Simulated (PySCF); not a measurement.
## Electronic structure of C4H5N3Si in real space

Input

```
{"job": {"kind": "uv", "xc": "PBE0", "basis": "def2-SVPD", "nstates": 8, "ntriplets": 3}, "charge": 0, "multiplicity": 1}
C      2.778692    -0.092067     0.728795
N      1.960276     0.142383    -0.184710
Si     0.456849    -0.533051    -0.666145
C     -0.961547     0.774398    -0.657737
C     -1.541484    -0.187079     0.339340
C     -2.792954    -0.027957     0.971957
N     -3.820539     0.155181     1.447779
N     -0.731625    -1.168325     0.523872
H      3.674586     0.520204     0.796024
H      2.670377    -0.875056     1.481087
H      0.640762    -1.364630    -1.835654
H     -0.760932     1.754829    -0.231614
H     -1.576850     0.901655    -1.545376
```

Command:

```sh
OMP_NUM_THREADS=1 python probes_run.py task.json out
```

Geometry: GFN2-xTB.

The calculation used PBE0/def2-SVPD, SCF density, gas phase (PySCF 2.14.0).

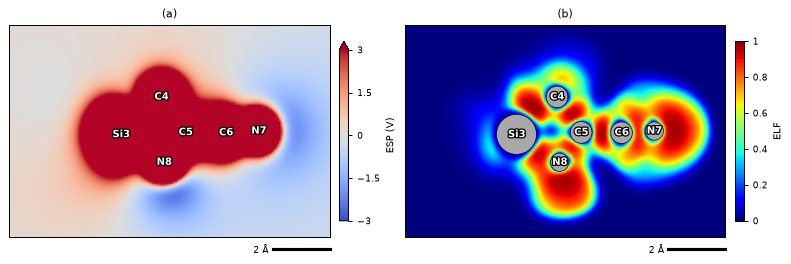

Figure 1. (a) molecular electrostatic potential; (b) ELF on the plane of atoms Si3, C4 and C5. Grey discs cover the atomic cores in the ELF map.

Read the bonding off the picture.

The section cuts through Si, C and N sites.
C–N (1.15 Å): the ELF peaks at about 0.90 between the atoms: a short, multiple covalent bond.
C–C (1.41 Å): the ELF peaks at about 0.95 between the atoms; a covalent bond.
C–Si (1.93 Å): the ELF peaks at about 0.95 between the atoms, as expected for a covalent bond.
C–C (1.50 Å): the ELF peaks at about 0.95 between the atoms, as expected for a shared electron pair.
The ELF also peaks beside N8 and N7, away from the bonds: lone-pair regions.
In this plane, outside the dense part of the molecule, the potential is most negative (−2.3 V) near N8.

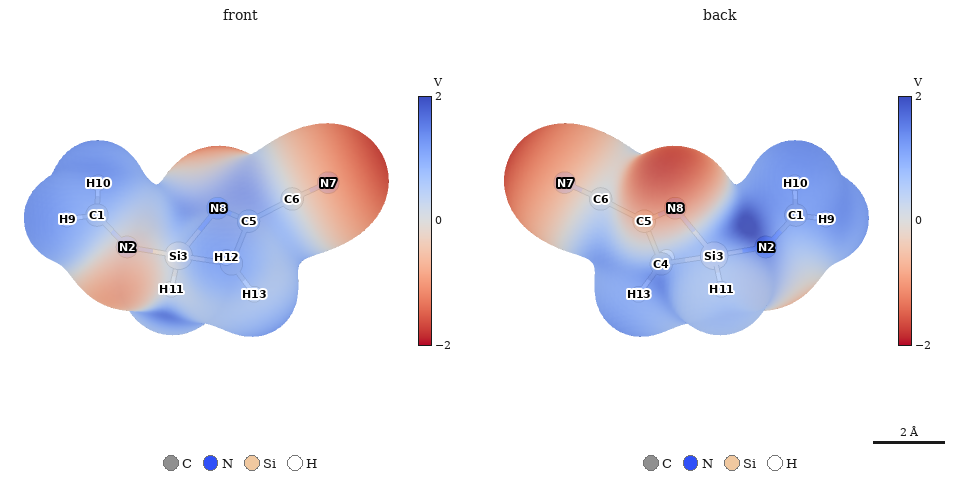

Figure 2. The electrostatic potential painted on the density surface at 0.002 e/bohr³, seen from the front and from behind; red is negative and blue positive.

Which sites attract a positive test charge, and which a negative one?

A positive charge is drawn to the negative regions and a negative charge to the positive ones. The most negative region (about −1.7 V) lies over N7 and N8, the most positive (about +1.9 V) over Si3.

How polar is the molecule by this calculation?

Its dipole moment is 4.69 D.

Run time: the TDDFT PBE0/def2-SVPD run behind this (13 atoms in its input) took 69 s of wall time on one thread of Arm Neoverse N1, with a peak memory of 0.82 GiB. The host was shared, so the time is rough.
